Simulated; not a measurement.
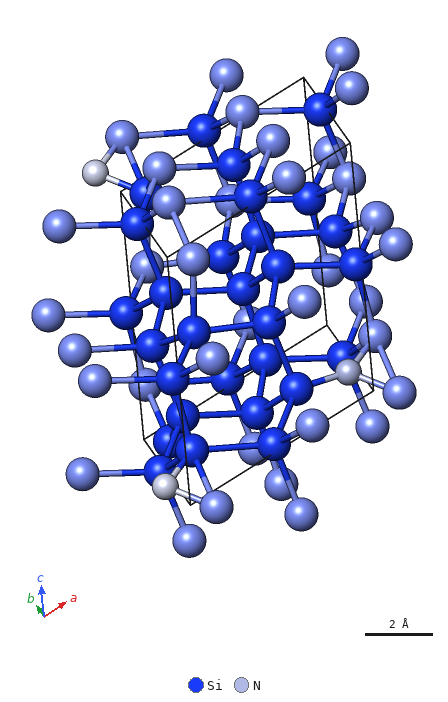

Fig. 1: The input geometry (ball-and-stick view of the cell of the calculation, seen slightly off an axis; neighbours outside the cell are drawn fainter). Near neighbours in the crystal (not all of them lie inside the picture): Si has 1 N at 1.72 to 1.76 Å and 3 Si at 2.30 to 2.53 Å; Si has 1 N at 1.80 Å and 4 Si at 2.33 to 2.51 Å; Si has 4 Si at 2.30 to 2.53 Å; N has 3 Si at 1.72 to 1.80 Å.

Si$_{16}$N: nudged elastic band (part 1 of 2)

Si$_{16}$N (defect cell, 17 atoms in the cell), computed with DFT LDA, scalar-relativistic, plane waves, PAW, PAW set soft_1, spin-polarised.

The run did not end well. One setting was made poor on purpose. It belongs to a series of runs on one base structure; here: band between the two ends.

Output
```
Warning: neb: disabling space-group detection — the band's intermediate images generally break the endpoint symmetry, so no spatial operation reduces the k-mesh or symmetrises the density, except that a semilocal band can use its path's symmetry ahead of convergence; time reversal is kept, so that k and −k are solved as one point where they differ and the mesh holds both, and exact exchange and, on two spinor components, a DFT+U term hold to it where the run has them: on two components no moment then forms, and a state that bears one, which a typed moment (crystal.atoms[].spin; refused beside efield: under a hybrid functional) reaches, can lie lower, under hf by electronvolts; crystal.symmetry.detect: false (a key that needs symmetry detection or time reversal refuses this as the deck is read) with time_reversal: false beside it drops time reversal too
Warning: [file] the record states the generating functional pbe (its physics header spells it `PBE`), which answers neither for hamiltonian.xc's functional nor for the lda family's — results may be inconsistent (PPs are generated against a specific XC)
Warning: [file] the record states the generating functional pbe (its physics header spells it `PBE`), which answers neither for hamiltonian.xc's functional nor for the lda family's — results may be inconsistent (PPs are generated against a specific XC)
Warning: between the path's two end points as given, atom 16 moves 4.459 Å, but a periodic copy of its final position lies 3.664 Å from its initial position (atoms with a nearer copy: 1). The path is placed between the positions as given. If the final geometry was wrapped back into the cell, it goes the long way round and its barrier is wrong: give each position of final_atoms that was wrapped, be it another atom's, in the copy that is meant, in a crystal or on a slab the one nearest to the atom's initial position, of atoms alone in their cell the one beside the others as in crystal.atoms, all in one place with crystal.atoms. If the atom really moves that far, or all atoms stand shifted by as much, ignore this warning
Engine: dft, x86_64-unknown-linux-gnu
Pseudopotentials: kind: paw
Pseudopotential: Si, paw, valence charge 4, recommended cutoff 420 eV (normal), [file]
Pseudopotential: N, paw, valence charge 5, recommended cutoff 420 eV (normal), [file]
Functional definition: SPW92
  exchange = slater_x
  correlation = pw_c
parallel-image band execution: 2 concurrent image workers
NEB image 0
Crystal: 17 atoms, lattice volume = 320.206 Å³
Basis set: ecut = 420 eV, 6231 PW (Γ)
Bands: 52, of which v1, the nominal top of the filled ones, is band 35 counted from 1 (34 counted from 0)
Symmetry: 1 space group operations
k-points: 8
Non-local potential: Si, projectors of the file, l = 0: 2, l = 1: 2, l = 2: 1
Non-local potential: N, projectors of the file, l = 0: 2, l = 1: 2, l = 2: 1
PAW form: soft (Blöchl's): semilocal exchange-correlation on the pseudo side does not see the compensation charge
PAW frozen core: Si, regenerated for the run's functional, and the local potential with it (the file was generated under x = pbe(κ = 0.804, μ = 0.2195149727645171), c = pbe(β = 0.06672455060314922))
PAW frozen core: N, regenerated for the run's functional, and the local potential with it (the file was generated under x = pbe(κ = 0.804, μ = 0.2195149727645171), c = pbe(β = 0.06672455060314922))
PAW one-centre angular grid: Si, 110 points (default); XC on 64 Gauss nodes
PAW one-centre angular grid: N, 110 points (default); XC on 64 Gauss nodes
Initial density: superposition of atomic densities (chi_scale 0.1, normalization cell, long waves kept (reshape's long-wave potential 0.29 eV rms))
Initial wavefunctions: pseudopotential atomic-orbital guess
Functional: x = slater, c = lda
SCF iter   1: F=—  HF=-10113.022775 eV  |F-HF|=—  |Δ(HF+E_count)|=         —  Δρ=2.49e-2 (↑2.49e-2 ↓2.49e-2)  dr2=9.75e0  dr2_m=0.00e0  M=0.000 μB ∫|m|=0.000 μB  β_m=0.30  ethr=3.10e-3  ⟨swp⟩=10.9  Hψ=2569  notcnv=0  defer=5
preconditioner: auto → Resta (q_TF=auto, 2.112 Å⁻¹)  ε∞=5.2  [insulator: Δε(μ)=0.059 eV  Ē_g=8.407 eV  σ=0.020 eV  W_gap=0.96  n_scr=58 (ndim 8)  ℏωp=17.2 eV  f_vac=0.000  D(μ)=1.61/eV (n_scr^D=0)  ε∞_Penn≈5.2]
spin=Collinear: Resta preconditioning applied to the charge; magnetization (m = ρ↑ − ρ↓) channel mixes plain (no charge-response kernel on spin).
SCF iter   2: F=—  HF=-10111.525447 eV  |F-HF|=—  |Δ(HF+E_count)|=    1.50e0  Δρ=1.83e-2 (↑1.83e-2 ↓1.83e-2)  dr2=5.07e0  dr2_m=0.00e0  M=0.000 μB ∫|m|=0.000 μB  β_m=0.65  ethr=3.10e-3  ⟨swp⟩=2.1  Hψ=516  notcnv=0  defer=55
SCF iter   3: F=—  HF=-10109.907532 eV  |F-HF|=—  |Δ(HF+E_count)|=    1.62e0  Δρ=1.76e-3 (↑1.76e-3 ↓1.76e-3)  dr2=5.16e-2  dr2_m=0.00e0  M=0.000 μB ∫|m|=0.000 μB  β_m=0.76  ethr=3.10e-3  ⟨swp⟩=3.2  Hψ=731  notcnv=0  defer=55
SCF iter   4: F=—  HF=-10109.906231 eV  |F-HF|=—  |Δ(HF+E_count)|=   1.30e-3  Δρ=5.48e-4 (↑5.48e-4 ↓5.48e-4)  dr2=5.71e-3  dr2_m=0.00e0  M=0.000 μB ∫|m|=0.000 μB  β_m=0.83  ethr=7.48e-5  ⟨swp⟩=3.6  Hψ=816  notcnv=0  defer=79
SCF iter   5: F=—  HF=-10109.906577 eV  |F-HF|=—  |Δ(HF+E_count)|=   3.46e-4  Δρ=2.01e-4 (↑2.01e-4 ↓2.01e-4)  dr2=9.05e-4  dr2_m=0.00e0  M=0.000 μB ∫|m|=0.000 μB  β_m=0.84  ethr=8.27e-6  ⟨swp⟩=2.8  Hψ=586  notcnv=0  defer=79
SCF iter   6: F=—  HF=-10109.906608 eV  |F-HF|=—  |Δ(HF+E_count)|=   3.08e-5  Δρ=6.59e-5 (↑6.59e-5 ↓6.59e-5)  dr2=8.94e-5  dr2_m=0.00e0  M=0.000 μB ∫|m|=0.000 μB  β_m=0.81  ethr=1.31e-6  ⟨swp⟩=2.0  Hψ=550  notcnv=0  defer=79
SCF iter   7: F=—  HF=-10109.906568 eV  |F-HF|=—  |Δ(HF+E_count)|=   3.96e-5  Δρ=3.10e-5 (↑3.10e-5 ↓3.10e-5)  dr2=1.42e-5  dr2_m=0.00e0  M=0.000 μB ∫|m|=0.000 μB  β_m=0.73  ethr=1.30e-7  ⟨swp⟩=2.0  Hψ=623  notcnv=0  defer=79
SCF iter   8: F=—  HF=-10109.906566 eV  |F-HF|=—  |Δ(HF+E_count)|=   1.75e-6  Δρ=1.04e-5 (↑1.04e-5 ↓1.04e-5)  dr2=1.83e-6  dr2_m=0.00e0  M=0.000 μB ∫|m|=0.000 μB  β_m=0.68  ethr=2.06e-8  ⟨swp⟩=2.0  Hψ=612  notcnv=0  defer=79
SCF iter   9: F=-10109.906566 eV  HF=-10109.906566 eV  |F-HF|=6.80e-9  |Δ(HF+E_count)|=   1.76e-7  Δρ=2.33e-6 (↑2.33e-6 ↓2.33e-6)  dr2=8.64e-8  dr2_m=0.00e0  M=0.000 μB ∫|m|=0.000 μB  ethr=1.45e-10  ⟨swp⟩=3.0  Hψ=1495  notcnv=0
SCF 1 converged in 9 iterations: F = -10109.906566 eV  dr2 = 8.64e-8
  greatest PAW one-centre occupation: 0.797 electrons in one spin orbital (limit 2), on the N atom at site 16 (counted from 0), in its partial waves of l = 0
NSCF: frozen V_eff on 8 k-points
NEB image 4
SCF iter   1: F=—  HF=-10113.060172 eV  |F-HF|=—  |Δ(HF+E_count)|=         —  Δρ=2.50e-2 (↑2.50e-2 ↓2.50e-2)  dr2=9.85e0  dr2_m=0.00e0  M=0.000 μB ∫|m|=0.000 μB  β_m=0.30  ethr=3.10e-3  ⟨swp⟩=10.6  Hψ=2554  notcnv=0  defer=4
preconditioner: auto → Resta (q_TF=auto, 2.112 Å⁻¹)  ε∞=5.2  [insulator: Δε(μ)=0.089 eV  Ē_g=8.406 eV  σ=0.020 eV  W_gap=1.00  n_scr=58 (ndim 8)  ℏωp=17.2 eV  f_vac=0.000  D(μ)=0.10/eV (n_scr^D=0)  ε∞_Penn≈5.2]
spin=Collinear: Resta preconditioning applied to the charge; magnetization (m = ρ↑ − ρ↓) channel mixes plain (no charge-response kernel on spin).
SCF iter   2: F=—  HF=-10111.543075 eV  |F-HF|=—  |Δ(HF+E_count)|=    1.52e0  Δρ=1.83e-2 (↑1.83e-2 ↓1.83e-2)  dr2=5.12e0  dr2_m=0.00e0  M=0.000 μB ∫|m|=0.000 μB  β_m=0.65  ethr=3.10e-3  ⟨swp⟩=2.2  Hψ=517  notcnv=0  defer=58
SCF iter   3: F=—  HF=-10109.907351 eV  |F-HF|=—  |Δ(HF+E_count)|=    1.64e0  Δρ=1.69e-3 (↑1.69e-3 ↓1.69e-3)  dr2=4.77e-2  dr2_m=0.00e0  M=0.000 μB ∫|m|=0.000 μB  β_m=0.76  ethr=3.10e-3  ⟨swp⟩=3.2  Hψ=730  notcnv=0  defer=58
SCF iter   4: F=—  HF=-10109.906389 eV  |F-HF|=—  |Δ(HF+E_count)|=   9.62e-4  Δρ=5.16e-4 (↑5.16e-4 ↓5.16e-4)  dr2=5.16e-3  dr2_m=0.00e0  M=0.000 μB ∫|m|=0.000 μB  β_m=0.85  ethr=6.92e-5  ⟨swp⟩=3.8  Hψ=814  notcnv=0  defer=79
SCF iter   5: F=—  HF=-10109.906759 eV  |F-HF|=—  |Δ(HF+E_count)|=   3.70e-4  Δρ=2.05e-4 (↑2.05e-4 ↓2.05e-4)  dr2=6.50e-4  dr2_m=0.00e0  M=0.000 μB ∫|m|=0.000 μB  β_m=0.86  ethr=7.47e-6  ⟨swp⟩=2.1  Hψ=561  notcnv=0  defer=79
SCF iter   6: F=—  HF=-10109.906818 eV  |F-HF|=—  |Δ(HF+E_count)|=   5.90e-5  Δρ=1.62e-4 (↑1.62e-4 ↓1.62e-4)  dr2=3.84e-4  dr2_m=0.00e0  M=0.000 μB ∫|m|=0.000 μB  β_m=0.70  ethr=9.42e-7  ⟨swp⟩=2.0  Hψ=614  notcnv=0  defer=79
SCF iter   7: F=—  HF=-10109.906743 eV  |F-HF|=—  |Δ(HF+E_count)|=   7.47e-5  Δρ=2.12e-5 (↑2.12e-5 ↓2.12e-5)  dr2=6.84e-6  dr2_m=0.00e0  M=0.000 μB ∫|m|=0.000 μB  β_m=0.77  ethr=5.56e-7  ⟨swp⟩=2.0  Hψ=601  notcnv=0  defer=79
SCF iter   8: F=—  HF=-10109.906700 eV  |F-HF|=—  |Δ(HF+E_count)|=   4.25e-5  Δρ=5.24e-6 (↑5.24e-6 ↓5.24e-6)  dr2=3.71e-7  dr2_m=0.00e0  M=0.000 μB ∫|m|=0.000 μB  β_m=0.84  ethr=9.92e-9  ⟨swp⟩=2.0  Hψ=516  notcnv=0  defer=79
SCF iter   9: F=-10109.906700 eV  HF=-10109.906700 eV  |F-HF|=4.26e-9  |Δ(HF+E_count)|=   1.16e-7  Δρ=1.10e-6 (↑1.10e-6 ↓1.10e-6)  dr2=2.63e-8  dr2_m=0.00e0  M=0.000 μB ∫|m|=0.000 μB  ethr=1.45e-10  ⟨swp⟩=4.4  Hψ=1259  notcnv=0
SCF 2 converged in 9 iterations: F = -10109.906700 eV  dr2 = 2.63e-8
  greatest PAW one-centre occupation: 0.796 electrons in one spin orbital (limit 2), on the N atom at site 16 (counted from 0), in its partial waves of l = 0
NSCF: frozen V_eff on 8 k-points
NEB end point (image 0): max|allowed force component| = 2.044e-2 eV/Å (the criterion of neb.relax_end_points is 1.000e-2)
NEB end point (image 4): max|allowed force component| = 1.605e-2 eV/Å (the criterion of neb.relax_end_points is 1.000e-2)
[...]
NEB image 1
preconditioner: auto → Resta (q_TF=auto, 2.112 Å⁻¹)  ε∞=5.3  [insulator: Δε(μ)=0.038 eV  Ē_g=8.230 eV  σ=0.020 eV  W_gap=0.82  n_scr=58 (ndim 8)  ℏωp=17.0 eV  f_vac=0.000  D(μ)=5.75/eV (n_scr^D=26)  ε∞_Penn≈5.3]
spin=Collinear: Resta preconditioning applied to the charge; magnetization (m = ρ↑ − ρ↓) channel mixes plain (no charge-response kernel on spin).
  greatest PAW one-centre occupation: 0.872 electrons in one spin orbital (limit 2), on the N atom at site 16 (counted from 0), in its partial waves of l = 0
NEB image 2
preconditioner: auto → Resta (q_TF=auto, 2.112 Å⁻¹)  ε∞=5.0  [insulator: Δε(μ)=0.212 eV  Ē_g=8.449 eV  σ=0.020 eV  W_gap=1.00  n_scr=58 (ndim 8)  ℏωp=17.0 eV  f_vac=0.000  D(μ)=0.00/eV (n_scr^D=0)  ε∞_Penn≈5.0]
spin=Collinear: Resta preconditioning applied to the charge; magnetization (m = ρ↑ − ρ↓) channel mixes plain (no charge-response kernel on spin).
  greatest PAW one-centre occupation: 0.895 electrons in one spin orbital (limit 2), on the N atom at site 16 (counted from 0), in its partial waves of l = 0
NEB image 3
preconditioner: auto → Resta (q_TF=auto, 2.112 Å⁻¹)  ε∞=5.3  [insulator: Δε(μ)=0.049 eV  Ē_g=8.215 eV  σ=0.020 eV  W_gap=0.92  n_scr=58 (ndim 8)  ℏωp=17.0 eV  f_vac=0.000  D(μ)=3.10/eV (n_scr^D=14)  ε∞_Penn≈5.3]
spin=Collinear: Resta preconditioning applied to the charge; magnetization (m = ρ↑ − ρ↓) channel mixes plain (no charge-response kernel on spin).
NEB iter   1: max|band force component| = 9.639e1 eV/Å  barrier→ = 22.4081 eV  barrier← = 22.4082 eV  Δτ_max = 0.1940 Å  (47 SCF iters)
  M     (μB):  +0.0000  +0.0000  +0.0000  +0.0000  +0.0000
  M_abs (μB):   0.0000   0.0000   0.0000   0.0000   0.0000
NEB image 1
Initial density: handed on by an earlier stage of this run
Initial wavefunctions: those handed on with the density
preconditioner: auto → Resta (q_TF=auto, 2.112 Å⁻¹)  ε∞=5.6  [insulator: Δε(μ)=0.045 eV  Ē_g=8.070 eV  σ=0.020 eV  W_gap=0.89  n_scr=58 (ndim 8)  ℏωp=17.2 eV  f_vac=0.000  D(μ)=4.04/eV (n_scr^D=14)  ε∞_Penn≈5.6]
spin=Collinear: Resta preconditioning applied to the charge; magnetization (m = ρ↑ − ρ↓) channel mixes plain (no charge-response kernel on spin).
  greatest PAW one-centre occupation: 0.840 electrons in one spin orbital (limit 2), on the N atom at site 16 (counted from 0), in its partial waves of l = 0
NEB image 2
preconditioner: auto → Resta (q_TF=auto, 2.112 Å⁻¹)  ε∞=5.4  [insulator: Δε(μ)=0.058 eV  Ē_g=8.210 eV  σ=0.020 eV  W_gap=0.96  n_scr=58 (ndim 8)  ℏωp=17.2 eV  f_vac=0.000  D(μ)=1.77/eV (n_scr^D=0)  ε∞_Penn≈5.4]
spin=Collinear: Resta preconditioning applied to the charge; magnetization (m = ρ↑ − ρ↓) channel mixes plain (no charge-response kernel on spin).
  greatest PAW one-centre occupation: 0.850 electrons in one spin orbital (limit 2), on the N atom at site 16 (counted from 0), in its partial waves of l = 0
NEB image 3
preconditioner: auto → Resta (q_TF=auto, 2.112 Å⁻¹)  ε∞=5.6  [insulator: Δε(μ)=0.043 eV  Ē_g=8.076 eV  σ=0.020 eV  W_gap=0.87  n_scr=58 (ndim 8)  ℏωp=17.2 eV  f_vac=0.000  D(μ)=4.42/eV (n_scr^D=14)  ε∞_Penn≈5.6]
spin=Collinear: Resta preconditioning applied to the charge; magnetization (m = ρ↑ − ρ↓) channel mixes plain (no charge-response kernel on spin).
NEB iter   2: max|band force component| = 2.259e1 eV/Å  barrier→ = 4.5300 eV  barrier← = 4.5301 eV  Δτ_max = 0.1577 Å  (24 SCF iters)
[... from here on the SCF iterations and repeated set-up lines of each step are left out, up to the last step ...]
NEB image 1
NEB image 2
NEB image 3
NEB iter   3: max|band force component| = 1.335e1 eV/Å  barrier→ = 2.4429 eV  barrier← = 2.4431 eV  Δτ_max = 0.1974 Å  (21 SCF iters)
NEB image 1
NEB image 2
NEB image 3
NEB iter   4: max|band force component| = 4.716e0 eV/Å  barrier→ = 0.8883 eV  barrier← = 0.8884 eV  Δτ_max = 0.1999 Å  (24 SCF iters)
NEB image 1
NEB image 2
NEB image 3
NEB iter   5: max|band force component| = 1.256e0 eV/Å  barrier→ = 0.3470 eV  barrier← = 0.3471 eV  Δτ_max = 0.1997 Å  (26 SCF iters)
NEB image 1
NEB image 2
NEB image 3
NEB iter   6: max|band force component| = 2.188e0 eV/Å  barrier→ = 0.3895 eV  barrier← = 0.3896 eV  Δτ_max = 0.0998 Å  (23 SCF iters)
NEB image 1
NEB image 2
NEB image 3
NEB iter   7: max|band force component| = 1.234e0 eV/Å  barrier→ = 0.2137 eV  barrier← = 0.2138 eV  Δτ_max = 0.1966 Å  (20 SCF iters)
NEB image 1
NEB image 2
NEB image 3
NEB iter   8: max|band force component| = 2.536e0 eV/Å  barrier→ = 0.7699 eV  barrier← = 0.7701 eV  Δτ_max = 0.1004 Å  (24 SCF iters)
NEB image 1
NEB image 2
NEB image 3
NEB iter   9: max|band force component| = 1.405e0 eV/Å  barrier→ = 0.3126 eV  barrier← = 0.3128 eV  Δτ_max = 0.1971 Å  (25 SCF iters)
  M     (μB):  +0.0000  +0.0000  +0.0000  +0.0000  +0.0000
  M_abs (μB):   0.0000   0.0000   0.0000   0.0000   0.0000
NEB image 1
preconditioner: auto → Kerker (q_TF=auto, 2.112 Å⁻¹)  [metal: Δε(μ)=0.008 eV  Ē_g=8.324 eV  σ=0.020 eV  W_gap=0.23  n_scr=58 (ndim 8)  ℏωp=17.2 eV  f_vac=0.000  D(μ)=16.31/eV (n_scr^D=168)]
spin=Collinear: Kerker preconditioning applied to the charge; magnetization (m = ρ↑ − ρ↓) channel mixes plain (no charge-response kernel on spin).
preconditioner: auto → Resta (q_TF=auto, 2.112 Å⁻¹)  ε∞=5.3  [insulator: Δε(μ)=0.062 eV  Ē_g=8.311 eV  σ=0.020 eV  W_gap=0.97  n_scr=58 (ndim 8)  ℏωp=17.2 eV  f_vac=0.000  D(μ)=1.69/eV (n_scr^D=0)  ε∞_Penn≈5.3]
spin=Collinear: Resta preconditioning applied to the charge; magnetization (m = ρ↑ − ρ↓) channel mixes plain (no charge-response kernel on spin).
  greatest PAW one-centre occupation: 0.799 electrons in one spin orbital (limit 2), on the N atom at site 16 (counted from 0), in its partial waves of l = 0
NEB image 2
preconditioner: auto → Resta (q_TF=auto, 2.112 Å⁻¹)  ε∞=5.5  [insulator: Δε(μ)=0.099 eV  Ē_g=8.162 eV  σ=0.020 eV  W_gap=1.00  n_scr=58 (ndim 8)  ℏωp=17.2 eV  f_vac=0.000  D(μ)=0.03/eV (n_scr^D=0)  ε∞_Penn≈5.5]
spin=Collinear: Resta preconditioning applied to the charge; magnetization (m = ρ↑ − ρ↓) channel mixes plain (no charge-response kernel on spin).
NEB image 3
preconditioner: auto → Resta (q_TF=auto, 2.112 Å⁻¹)  ε∞=5.3  [insulator: Δε(μ)=0.081 eV  Ē_g=8.330 eV  σ=0.020 eV  W_gap=1.00  n_scr=58 (ndim 8)  ℏωp=17.2 eV  f_vac=0.000  D(μ)=0.28/eV (n_scr^D=0)  ε∞_Penn≈5.3]
spin=Collinear: Resta preconditioning applied to the charge; magnetization (m = ρ↑ − ρ↓) channel mixes plain (no charge-response kernel on spin).
[...]
NEB iter  10: max|band force component| = 1.121e0 eV/Å  barrier→ = 0.2032 eV  barrier← = 0.2034 eV  Δτ_max = 0.1936 Å  (23 SCF iters)
  M     (μB):  +0.0000  +0.0000  +0.0000  +0.0000  +0.0000
  M_abs (μB):   0.0000   0.0000   0.0000   0.0000   0.0000
```

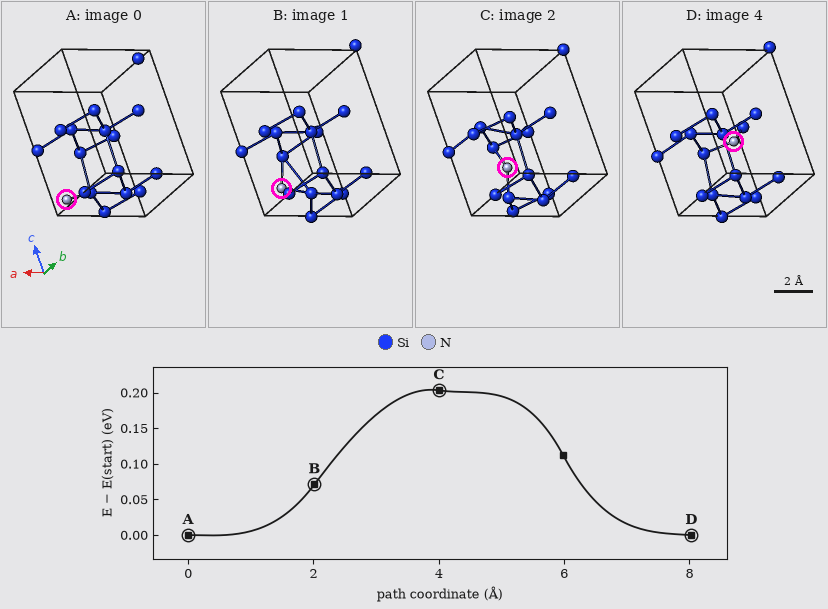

Fig. 2: Images of the last band (counted from 0; ball-and-stick, reduced simulation cell, seen at an oblique angle), with the moving atom and its periodic copies ringed, above the energy along the path; the line is a cubic interpolation that uses the forces. The highest image is number 2, 0.203 eV above the start and 0.203 eV above the end; start and end have the same energy. The path is 8.03 Å long, and N17 moves most (4.46 Å). The band had not converged after 10 iterations.

```
Step failed. What follows is not a result of the run: it is the report of the last solve that finished, which converged after 8 SCF iterations.
Magnetization: 0.0000 μB (34.5000 up, 34.5000 down)
Absolute magnetization: 0.0000 μB (∫|ρ↑−ρ↓|)
Spin contamination: 0.0000 ħ² per cell (⟨S²⟩ above its minimum at these occupations)
Per-site moments (μB) at R_I (Å): [(0.0, 0.9699465207616692), (0.0, 0.9675863319115074), (0.0, 0.947856400674793), (0.0, 0.7142203652960138), (0.0, 0.9650974267375053), (0.0, 0.9648555862955107), (0.0, 0.9510279543275243), (0.0, 0.9650974267375053), (0.0, 0.9552307566386591), (0.0, 0.7457154189930828), (0.0, 0.6827614904787981), (0.0, 0.9338459663849974), (0.0, 0.9550685860373614), (0.0, 0.9667680787425467), (0.0, 0.9687160679874703), (0.0, 0.942992470986233), (0.0, 0.6827614904787981)]
Free energy (F): -10109.794659 eV
Harris-Foulkes:  -10109.794659 eV  (|F-HF|=1.59e-8)
Internal energy: -10109.790847 eV  (E = F + TS)
E sigma→0 (E₀):  -10109.792753 eV
Entropy (-TS):   -0.003812 eV (-0.224 meV/atom)
Fermi energy:    6.440706 eV
```

Timing: the LDA path search behind this (17 atoms in its input) lasted 2.6 min of wall time on 2 threads of Intel Xeon Platinum 8259CL (Skylake/Cascade Lake), with a peak memory of 1.1 GiB. The command was `dft run input.yaml --threads 2 --pin off --max-ram 5120MiB --backend cpu --events-out ev --progress --plain --runs-dir out`. The host was shared, and the program was a development build.
